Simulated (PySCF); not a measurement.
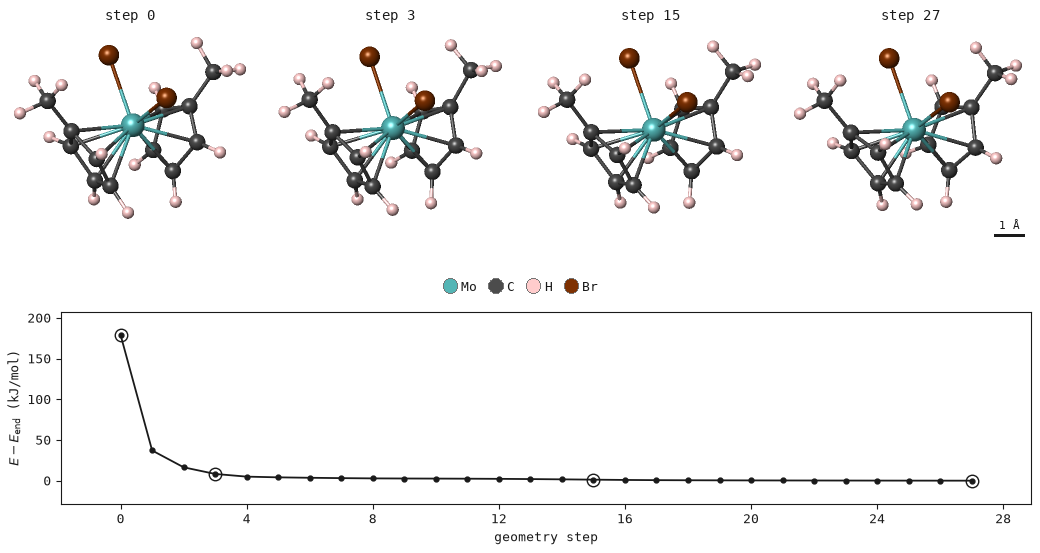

Frames of a relaxation of C12H14Br2Mo, marked on the history of the run. Style: ball-and-stick. Shown from a free direction.

The start comes from GFN2-xTB. Its atoms were then displaced at random by about 0.03 Å.

The calculation used PBE0-D3(BJ)/def2-SVP geometry optimisation, gas phase in PySCF 2.14.0, density-fitted response routines. 

### Describe the path.

Over 27 geometry steps the energy falls by 178.9 kJ/mol. The largest move after the best rigid fit is that of an H atom, 0.51 Å. Largest moves by element: H 0.51 Å, C 0.27 Å, Br 0.20 Å, Mo 0.16 Å. Among the contacts that change: C–Mo 2.423 → 2.266 Å, C–Mo 2.386 → 2.276 Å, C–Mo 2.311 → 2.207 Å, C–Mo 2.490 → 2.387 Å. Bond angles that change, for instance: Mo–C–H 133.9° → 120.9°, Mo–C–H 132.0° → 121.6°, H–C–H 98.8° → 109.1°. The run took 24 min on 2 threads of AMD EPYC 9R45 96-Core Processor, with other jobs on the host. From step 0 to 3: an H atom moves most (0.24 Å), energy −170.7 kJ/mol. From step 3 to 15: H atoms move most (0.28 Å), energy −7.01 kJ/mol. From step 15 to 27: an H atom moves most (0.21 Å), energy −1.24 kJ/mol.

```
step  E − E(0), kJ/mol
   0              0.00
   1           -141.81
   2           -162.48
   3           -170.66
   4           -173.95
   5           -174.82
   6           -175.35
   7           -175.79
   8           -176.10
   9           -176.25
  10           -176.36
  11           -176.48
  12           -176.67
  13           -176.94
  14           -177.28
  15           -177.67
  16           -178.02
  17           -178.26
  18           -178.40
  19           -178.50
  20           -178.58
  21           -178.65
  22           -178.70
  23           -178.76
  24           -178.81
  25           -178.85
  26           -178.89
  27           -178.91
```
